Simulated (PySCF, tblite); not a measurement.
# C₇H₉N: deprotonation

What do calculations give for the deprotonation of C₇H₉N (`CNc1ccccc1`)?

Computed with tblite 0.8.0 and PySCF 2.14.0 and routines of our own; the level stands in each step. Atoms count from 0.

### 1 The starting structure

17 atoms, charge 0, multiplicity 1; geometry from: start built from the parent or by distance geometry.

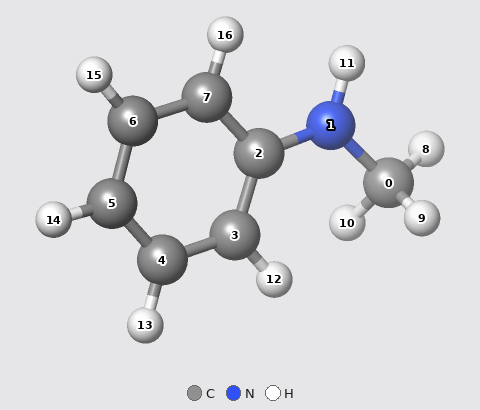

The starting geometry (carbon grey, nitrogen blue, hydrogen white).

### 2 Geometry optimisation with GFN2-xTB

What the job is given:

```
{"job": {"kind": "relax", "xc": "GFN2-xTB", "basis": "xTB"}, "charge": 0, "multiplicity": 1}
C      2.648100    -0.213900    -0.361000
N      1.616700     0.349000     0.543000
C      0.259300     0.152300     0.289800
C     -0.209100    -0.504700    -0.852900
C     -1.580800    -0.677700    -1.057700
C     -2.481200    -0.137100    -0.173500
C     -2.055500     0.559800     0.960300
C     -0.674000     0.692300     1.171400
H      3.585400     0.369300    -0.244900
H      2.749300    -1.285300    -0.245500
H      2.257300     0.053200    -1.389900
H      1.931300     0.850800     1.418200
H      0.484400    -0.946000    -1.536200
H     -1.921700    -1.216600    -1.969000
H     -3.564300    -0.214400    -0.308000
H     -2.756700     0.978700     1.702400
H     -0.302400     1.214500     2.033800
```

Run with:

```
OMP_NUM_THREADS=1 python redox_run.py task.json out
```

One launch serves the whole session: the jobs run in the order shown.

Standard output:

```text
step      E/eV     max force
  0    -611.41362    2.421
  1    -611.57670    0.970
  2    -611.63958    0.731
  3    -611.67958    0.424
  4    -611.69361    0.277
  5    -611.69922    0.223
  6    -611.70485    0.159
  7    -611.70880    0.164
  8    -611.71192    0.191
  9    -611.71436    0.183
 10    -611.71671    0.134
 11    -611.71913    0.139
 12    -611.72160    0.127
 13    -611.72391    0.124
 14    -611.72599    0.120
 15    -611.72813    0.134
 16    -611.73038    0.120
 17    -611.73238    0.108
 18    -611.73370    0.082
 19    -611.73453    0.069
 20    -611.73527    0.065
 21    -611.73623    0.091
 22    -611.73721    0.085
 23    -611.73786    0.063
 24    -611.73821    0.052
 25    -611.73850    0.051
 26    -611.73885    0.059
 27    -611.73928    0.061
 28    -611.73960    0.051
 29    -611.73987    0.039
 30    -611.74015    0.045
 31    -611.74044    0.040
 32    -611.74072    0.039
 33    -611.74103    0.045
 34    -611.74144    0.047
 35    -611.74201    0.053
 36    -611.74263    0.056
 37    -611.74317    0.055
 38    -611.74362    0.056
 39    -611.74403    0.051
 40    -611.74439    0.038
 41    -611.74464    0.035
 42    -611.74479    0.040
 43    -611.74493    0.032
 44    -611.74507    0.028
 45    -611.74524    0.033
 46    -611.74541    0.037
 47    -611.74565    0.040
 48    -611.74593    0.047
 49    -611.74620    0.043
 50    -611.74640    0.036
 51    -611.74658    0.033
 52    -611.74677    0.033
 53    -611.74698    0.032
 54    -611.74715    0.028
 55    -611.74725    0.020
 56    -611.74732    0.019
 57    -611.74737    0.018
 58    -611.74742    0.017
 59    -611.74746    0.020
 60    -611.74751    0.023
 61    -611.74758    0.020
 62    -611.74766    0.022
 63    -611.74773    0.017
 64    -611.74777    0.012
 65    -611.74779    0.008
```

Along the way: (not every step is listed)

```
step  energy from step 0 (eV)  largest force (eV/Å)
   0                   0.0000                2.4206
   1                  -0.1631                0.9695
   2                  -0.2260                0.7310
   3                  -0.2660                0.4243
   4                  -0.2800                0.2765
   5                  -0.2856                0.2228
   6                  -0.2912                0.1592
   7                  -0.2952                0.1637
   8                  -0.2983                0.1907
  13                  -0.3103                0.1244
  18                  -0.3201                0.0816
  23                  -0.3242                0.0628
  28                  -0.3260                0.0514
  33                  -0.3274                0.0446
  38                  -0.3300                0.0565
  43                  -0.3313                0.0324
  48                  -0.3323                0.0470
  53                  -0.3334                0.0322
  58                  -0.3338                0.0171
  60                  -0.3339                0.0233
  61                  -0.3340                0.0204
  62                  -0.3340                0.0220
  63                  -0.3341                0.0168
  64                  -0.3341                0.0119
  65                  -0.3342                0.0084
```

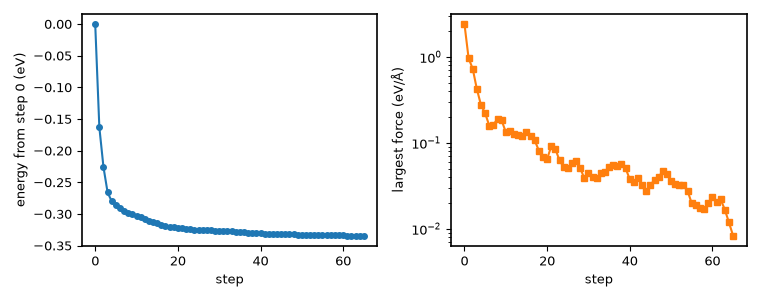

Energy and largest force along the relaxation.

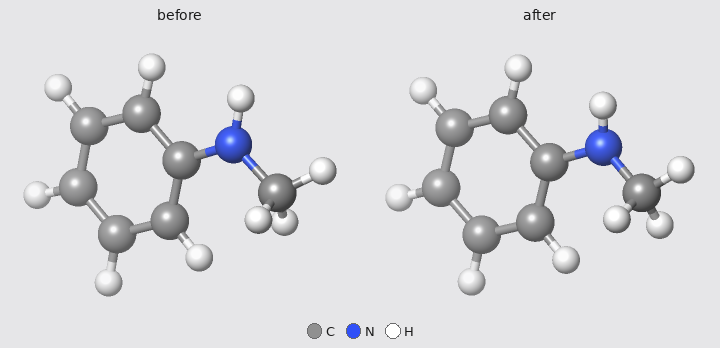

Before and after, at one scale.

Close pairs (by a distance rule), those that changed most:

```
  bond  before (Å)  after (Å)  change (Å)
N1–H11       1.057      1.009      -0.048
C0–H10       1.133      1.091      -0.042
 C0–N1       1.483      1.441      -0.041
C4–H13       1.112      1.081      -0.031
 C6–C7       1.404      1.379      -0.025
C6–H15       1.104      1.081      -0.023
 C0–H8       1.110      1.088      -0.022
 N1–C2       1.395      1.378      -0.016
```

The end geometry stands in the next job.

### 3 Infrared spectrum with GFN2-xTB

What the job is given:

```
{"job": {"kind": "ir", "xc": "GFN2-xTB", "basis": "xTB"}, "charge": 0, "multiplicity": 1}
C      2.626177    -0.181990    -0.345861
N      1.595298     0.515514     0.380944
C      0.255687     0.238886     0.211957
C     -0.233852    -0.461993    -0.891580
C     -1.592964    -0.660105    -1.046688
C     -2.492385    -0.173670    -0.114554
C     -2.015725     0.521799     0.985497
C     -0.661825     0.724822     1.149392
H      3.596074     0.184603    -0.015832
H      2.592224    -1.269065    -0.195913
H      2.530081     0.024424    -1.412903
H      1.845302     0.787830     1.319433
H      0.445017    -0.854833    -1.631686
H     -1.950816    -1.207974    -1.906813
H     -3.552273    -0.334562    -0.240211
H     -2.705754     0.904215     1.724226
H     -0.294261     1.266160     2.010774
```

Standard output:

```text
mode    cm-1     km/mol
  1      97.1      2.61
  2     149.4      0.28
  3     224.8      0.25
  4     239.4      3.31
  5     374.6     11.79
  6     404.9     53.56
  7     458.2     47.23
  8     484.9     19.81
  9     566.8     43.45
 10     592.0      3.84
 11     654.0      0.69
 12     748.7     43.36
 13     809.7      6.54
 14     853.8      0.02
 15     866.1      0.84
 16     918.9      0.02
 17     922.3      0.00
 18     977.9      0.42
 19    1079.1      7.85
 20    1094.2      8.20
 21    1103.3      6.83
 22    1118.8      1.25
 23    1164.5      4.69
 24    1182.1      0.10
 25    1204.9      9.02
 26    1270.0     14.55
 27    1303.0     26.41
 28    1344.4     33.03
 29    1390.1     66.40
 30    1418.7      0.37
 31    1458.5     14.78
 32    1479.9     10.10
 33    1499.9      1.30
 34    1502.7    155.46
 35    1584.3      4.30
 36    1613.6    153.95
 37    2894.6     70.66
 38    2990.4     24.13
 39    3030.4     35.00
 40    3057.6     33.53
 41    3070.5      7.86
 42    3074.3     83.79
 43    3092.0     83.62
 44    3103.0     38.29
 45    3441.4      0.84
ZPE 370.301  H(298)-E 392.510  G(298)-E 287.742 kJ/mol  S 351.39 J/(mol K)
```

The strongest bands and the atoms that carry them (share of the mass-weighted mode):

```
cm⁻¹  km/mol                                atoms
 405    53.6  H11 27 %, N1 14 %, C0 12 %, C3 10 %
 458    47.2           H11 20 %, N1 17 %, C5 15 %
1390    66.4                    H11 28 %, N1 21 %
1503   155.5   C2 25 %, C6 12 %, N1 11 %, C4 10 %
1614   153.9   C7 22 %, C6 20 %, C3 20 %, C4 18 %
2895    70.7                              H9 92 %
3074    83.8         H15 62 %, H16 13 %, H13 11 %
3092    83.6                   H14 69 %, H15 11 %
```

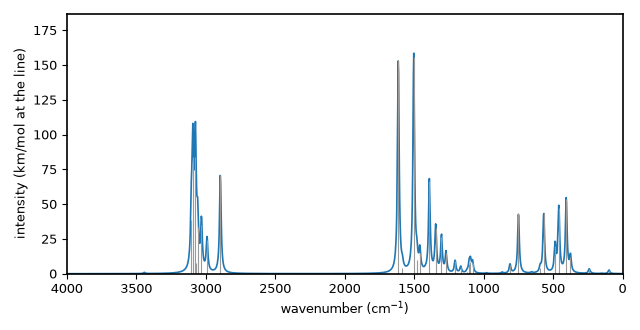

The infrared spectrum from these modes, unscaled. Lines are broadened to a width of 14 cm⁻¹ (Lorentzian).

### 4 Geometry optimisation at PBE0-D3(BJ)/ma-def2-SVP

The job, as its differences from that of step 3:

```diff
@@ -1,2 +1,2 @@
-{"job": {"kind": "ir", "xc": "GFN2-xTB", "basis": "xTB"}, "charge": 0, "multiplicity": 1}
+{"job": {"xc": "PBE0", "basis": "ma-def2-SVP", "d3": "d3bj", "grid": 1, "kind": "geom"}, "charge": 0, "multiplicity": 1}
 C      2.626177    -0.181990    -0.345861
```

Standard output:

```text
step   0  E = -326.31139380  max force = 0.009914
step   1  E = -326.31309160  max force = 0.002407
step   2  E = -326.31314600  max force = 0.000674
step   3  E = -326.31316402  max force = 0.000640
step   4  E = -326.31317211  max force = 0.000244
optimisation converged
```

Run time: 80 s. Hardware: 1 thread of Intel Xeon Platinum 8488C, shared host.

Along the way:

```
step  energy from step 0 (eV)  largest force component (eV/Å)
   0                   0.0000                          0.5098
   1                  -0.0462                          0.1238
   2                  -0.0477                          0.0347
   3                  -0.0482                          0.0329
   4                  -0.0484                          0.0125
```

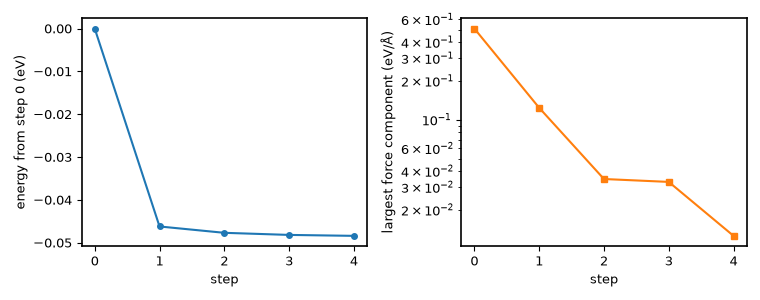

Energy and force, step by step.

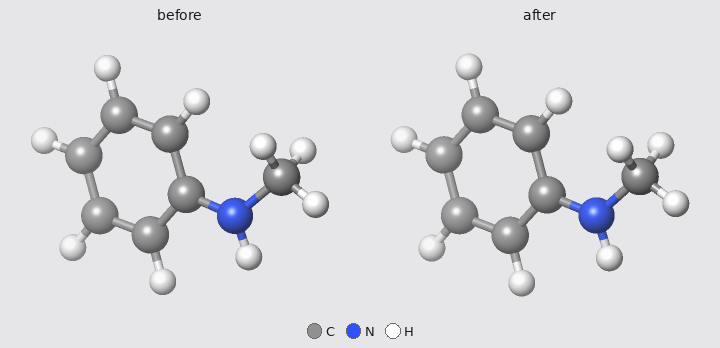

Before and after, at one scale.

Distances of close pairs at the start and the end, largest changes first:

```
  bond  before (Å)  after (Å)  change (Å)
C3–H12       1.078      1.091      +0.012
C4–H13       1.081      1.093      +0.012
C6–H15       1.081      1.093      +0.012
C5–H14       1.079      1.092      +0.012
C0–H10       1.091      1.103      +0.012
 C3–C4       1.382      1.394      +0.012
C7–H16       1.082      1.094      +0.012
 C5–C6       1.386      1.398      +0.012
```

The final coordinates are the input of the step that follows.

```
                         at the end point                value
  point group (found at 0.08 Å tolerance)                   C1
rotational constants (GHz, main isotopes)  4.994, 1.519, 1.174
                        dipole moment (D)                 2.02
```

### 5 Single point (C₇H₉N): wB97X-D3(BJ)/ma-def2-TZVP

Geometry: PBE0-D3(BJ)/ma-def2-SVP.

What the job is given:

```
{"job": {"kind": "sp", "xc": "wB97X", "basis": "ma-def2-TZVP", "d3": "d3bj", "grid": 2}, "charge": 0, "multiplicity": 1}
C      2.622724    -0.133618    -0.395327
N      1.606166     0.472421     0.412930
C      0.263213     0.230285     0.239455
C     -0.224742    -0.496931    -0.861713
C     -1.594762    -0.703582    -1.019087
C     -2.510030    -0.205395    -0.095086
C     -2.029496     0.513608     1.003294
C     -0.668779     0.730718     1.171285
H      3.608886     0.189413    -0.037290
H      2.593973    -1.240482    -0.370203
H      2.537671     0.180329    -1.449577
H      1.881706     0.826983     1.316902
H      0.466554    -0.904078    -1.600836
H     -1.947587    -1.271244    -1.884070
H     -3.580825    -0.373727    -0.224506
H     -2.728080     0.914165     1.742448
H     -0.308751     1.300649     2.032805
```

Standard output:

```text
coarse grid: 14248 points
cycle   1  E = -327.1768515041  dE =  1.688e+00  |g| = 3.195e-01  |ddm| = 4.198e+00
cycle   2  E = -327.2015318714  dE = -2.468e-02  |g| = 1.830e-01  |ddm| = 1.269e+00
cycle   3  E = -327.2089371066  dE = -7.405e-03  |g| = 5.779e-02  |ddm| = 2.768e-01
cycle   4  E = -327.2097692549  dE = -8.321e-04  |g| = 2.275e-02  |ddm| = 1.268e-01
cycle   5  E = -327.2098934310  dE = -1.242e-04  |g| = 3.221e-03  |ddm| = 5.688e-02
cycle   6  E = -327.2098982934  dE = -4.862e-06  |g| = 9.766e-04  |ddm| = 2.443e-02
final grid: 137800 points
cycle   7  E = -327.1833265373  dE = -6.229e-05  |g| = 2.986e-03  |ddm| = 1.639e-01
cycle   8  E = -327.1833282859  dE = -1.749e-06  |g| = 1.806e-03  |ddm| = 1.985e-02
cycle   9  E = -327.1833289852  dE = -6.993e-07  |g| = 3.656e-04  |ddm| = 3.587e-03
cycle  10  E = -327.1833290259  dE = -4.064e-08  |g| = 1.979e-04  |ddm| = 1.917e-03
cycle  11  E = -327.1833290352  dE = -9.316e-09  |g| = 3.558e-05  |ddm| = 2.881e-04
converged SCF energy = -327.1833290352
```

It took 51 s on 1 thread of Intel Xeon Platinum 8488C, shared host; peak memory 1.5 GiB.

### 6 Relaxing the molecule with GFN2-xTB

This step treats C7H8N−, `C[N-]c1ccccc1`.

What the job is given:

```
{"job": {"kind": "relax", "xc": "GFN2-xTB", "basis": "xTB"}, "charge": -1, "multiplicity": 1}
C      2.639000    -0.139700    -0.400600
N      1.595400     0.481100     0.389900
C      0.280700     0.222700     0.242600
C     -0.227200    -0.482300    -0.882300
C     -1.598000    -0.707400    -1.007700
C     -2.521000    -0.207100    -0.103900
C     -2.029100     0.519400     0.992300
C     -0.657300     0.739700     1.176300
H      3.617900     0.182600    -0.038500
H      2.584600    -1.243200    -0.364900
H      2.530800     0.176400    -1.456400
H      0.458100    -0.910800    -1.601000
H     -1.958800    -1.268900    -1.867500
H     -3.573400    -0.375600    -0.233400
H     -2.735600     0.931100     1.743000
H     -0.315100     1.302600     2.053800
```

Standard output:

```text
step      E/eV     max force
  0    -602.48765    2.478
  1    -602.60364    1.022
  2    -602.64610    0.550
  3    -602.67685    0.346
  4    -602.68551    0.236
  5    -602.69001    0.182
  6    -602.69386    0.175
  7    -602.69706    0.154
  8    -602.69959    0.128
  9    -602.70167    0.095
 10    -602.70322    0.093
 11    -602.70418    0.086
 12    -602.70480    0.058
 13    -602.70528    0.049
 14    -602.70566    0.055
 15    -602.70594    0.043
 16    -602.70617    0.038
 17    -602.70639    0.040
 18    -602.70665    0.045
 19    -602.70695    0.044
 20    -602.70726    0.043
 21    -602.70754    0.036
 22    -602.70778    0.040
 23    -602.70804    0.047
 24    -602.70831    0.046
 25    -602.70856    0.040
 26    -602.70872    0.026
 27    -602.70882    0.023
 28    -602.70890    0.026
 29    -602.70896    0.023
 30    -602.70904    0.023
 31    -602.70913    0.031
 32    -602.70925    0.033
 33    -602.70939    0.034
 34    -602.70953    0.032
 35    -602.70964    0.023
 36    -602.70973    0.021
 37    -602.70982    0.024
 38    -602.70988    0.019
 39    -602.70992    0.012
 40    -602.70994    0.012
 41    -602.70996    0.011
 42    -602.70997    0.007
```

Relaxation path: (not every step is listed)

```
step  energy from step 0 (eV)  largest force (eV/Å)
   0                   0.0000                2.4779
   1                  -0.1160                1.0222
   2                  -0.1585                0.5501
   3                  -0.1892                0.3462
   4                  -0.1979                0.2363
   5                  -0.2024                0.1816
   6                  -0.2062                0.1754
   7                  -0.2094                0.1542
   8                  -0.2119                0.1277
  10                  -0.2156                0.0928
  12                  -0.2171                0.0583
  14                  -0.2180                0.0553
  16                  -0.2185                0.0381
  18                  -0.2190                0.0453
  20                  -0.2196                0.0434
  22                  -0.2201                0.0403
  24                  -0.2207                0.0462
  26                  -0.2211                0.0264
  28                  -0.2212                0.0257
  30                  -0.2214                0.0232
  32                  -0.2216                0.0333
  34                  -0.2219                0.0320
  36                  -0.2221                0.0209
  37                  -0.2222                0.0235
  38                  -0.2222                0.0194
  39                  -0.2223                0.0120
  40                  -0.2223                0.0119
  41                  -0.2223                0.0110
  42                  -0.2223                0.0073
```

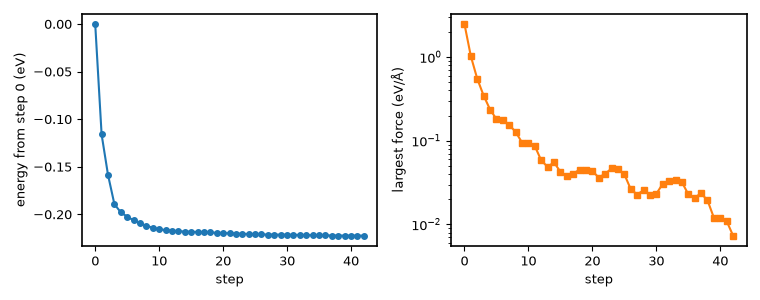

Energy and largest force along the relaxation.

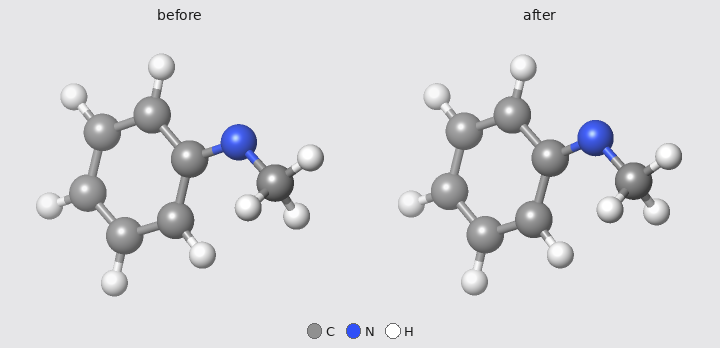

The geometry before (left) and after (right).

Close pairs (by a distance rule), those that changed most:

```
  bond  before (Å)  after (Å)  change (Å)
 C6–C7       1.402      1.368      -0.033
 N1–C2       1.348      1.319      -0.029
 C3–C4       1.395      1.373      -0.022
C6–H14       1.110      1.089      -0.021
 C0–N1       1.449      1.430      -0.019
C7–H15       1.097      1.084      -0.013
C5–H13       1.074      1.085      +0.012
 C2–C3       1.421      1.432      +0.011
```

The final coordinates are the input of the step that follows.

### 7 Infrared spectrum with GFN2-xTB

What the job is given:

```
{"job": {"kind": "ir", "xc": "GFN2-xTB", "basis": "xTB"}, "charge": -1, "multiplicity": 1}
C      2.568612    -0.104925    -0.393581
N      1.592359     0.421472     0.508884
C      0.319282     0.191020     0.254146
C     -0.225074    -0.544598    -0.847405
C     -1.577436    -0.719667    -1.005943
C     -2.492312    -0.187949    -0.105348
C     -1.997267     0.537274     0.978345
C     -0.653445     0.720938     1.157600
H      3.561300     0.191107    -0.029197
H      2.562155    -1.211332    -0.463854
H      2.473397     0.277096    -1.429936
H      0.446130    -0.977717    -1.581622
H     -1.944821    -1.289895    -1.859633
H     -3.559358    -0.332478    -0.240688
H     -2.698364     0.964867     1.693821
H     -0.284219     1.285208     2.006110
```

Standard output:

```text
mode    cm-1     km/mol
  1     125.1      0.10
  2     189.1      1.24
  3     237.3      5.36
  4     238.9      8.26
  5     381.7      0.13
  6     434.8      0.37
  7     458.7      0.15
  8     540.2      6.12
  9     583.3      0.02
 10     639.6      5.86
 11     719.0     21.51
 12     766.8      6.46
 13     809.1      4.37
 14     825.3      1.29
 15     898.0      0.03
 16     902.8      0.13
 17     949.8     17.01
 18    1067.4     19.75
 19    1070.2      2.39
 20    1072.6      2.87
 21    1105.3      3.35
 22    1151.7      5.80
 23    1178.9      1.83
 24    1208.7     16.21
 25    1281.4      4.83
 26    1346.9     11.39
 27    1378.6    307.83
 28    1419.9     11.01
 29    1476.1     95.49
 30    1514.6      4.32
 31    1515.9      7.75
 32    1518.5      0.41
 33    1547.7    131.90
 34    1631.0    437.69
 35    2697.4    207.07
 36    2739.5    205.73
 37    2890.3    246.73
 38    2934.9    186.39
 39    2951.5    129.68
 40    2996.6    329.06
 41    3014.3    222.68
 42    3028.9     60.93
ZPE 331.594  H(298)-E 352.951  G(298)-E 249.996 kJ/mol  S 345.31 J/(mol K)
```

The strongest bands and the atoms that carry them (share of the mass-weighted mode):

```
cm⁻¹  km/mol                               atoms
1379   307.8          H10 16 %, H9 16 %, H8 11 %
1631   437.7  C7 22 %, C6 20 %, C2 17 %, C3 16 %
2697   207.1                   H9 46 %, H10 45 %
2740   205.7                   H10 47 %, H9 46 %
2890   246.7                             H8 91 %
2935   186.4                            H12 88 %
2997   329.1                            H13 76 %
3014   222.7                            H11 76 %
```

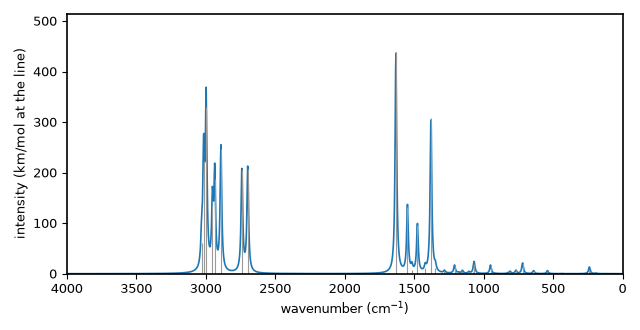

The infrared spectrum from these modes, unscaled. Lines are broadened to a width of 14 cm⁻¹ (Lorentzian).

### 8 Geometry optimisation at PBE0-D3(BJ)/ma-def2-SVP

This step treats C7H8N−, `C[N-]c1ccccc1`.

The job, as its differences from that of step 7:

```diff
@@ -1,2 +1,2 @@
-{"job": {"kind": "ir", "xc": "GFN2-xTB", "basis": "xTB"}, "charge": -1, "multiplicity": 1}
+{"job": {"xc": "PBE0", "basis": "ma-def2-SVP", "d3": "d3bj", "grid": 1, "kind": "geom"}, "charge": -1, "multiplicity": 1}
 C      2.568612    -0.104925    -0.393581
```

Standard output:

```text
step   0  E = -325.71352563  max force = 0.012459
step   1  E = -325.71578104  max force = 0.003517
step   2  E = -325.71581714  max force = 0.000525
step   3  E = -325.71581794  max force = 0.000041
optimisation converged
```

It took 58 s on 1 thread of Intel Xeon Platinum 8488C, shared host; peak memory 0.91 GiB.

Relaxation path:

```
step  energy from step 0 (eV)  largest force component (eV/Å)
   0                   0.0000                          0.6407
   1                  -0.0614                          0.1809
   2                  -0.0624                          0.0270
   3                  -0.0624                          0.0021
```

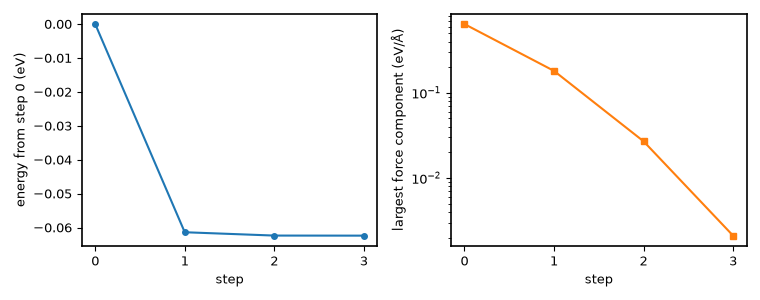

Energy and force, step by step.

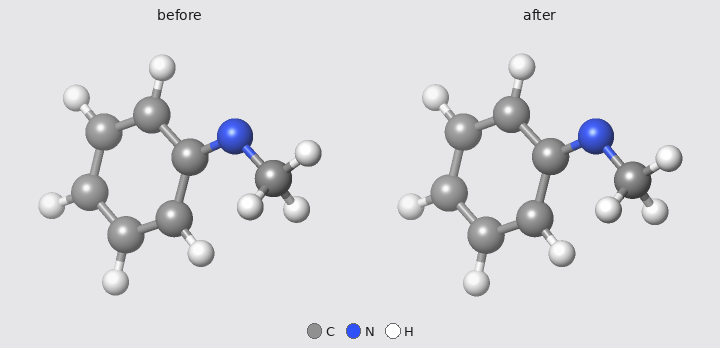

The geometry before (left) and after (right).

Distances of close pairs at the start and the end, largest changes first:

```
  bond  before (Å)  after (Å)  change (Å)
 C3–C4       1.373      1.393      +0.020
 C5–C6       1.395      1.411      +0.016
 C2–C7       1.429      1.444      +0.014
 C2–C3       1.432      1.445      +0.013
 C6–C7       1.368      1.381      +0.013
 C0–H9       1.109      1.121      +0.012
C0–H10       1.109      1.121      +0.012
C7–H15       1.084      1.095      +0.011
```

The final coordinates are the input of the step that follows.

```
                         at the end point                value
  point group (found at 0.08 Å tolerance)                   Cs
rotational constants (GHz, main isotopes)  5.036, 1.569, 1.205
```

[end of part 1 of 4]
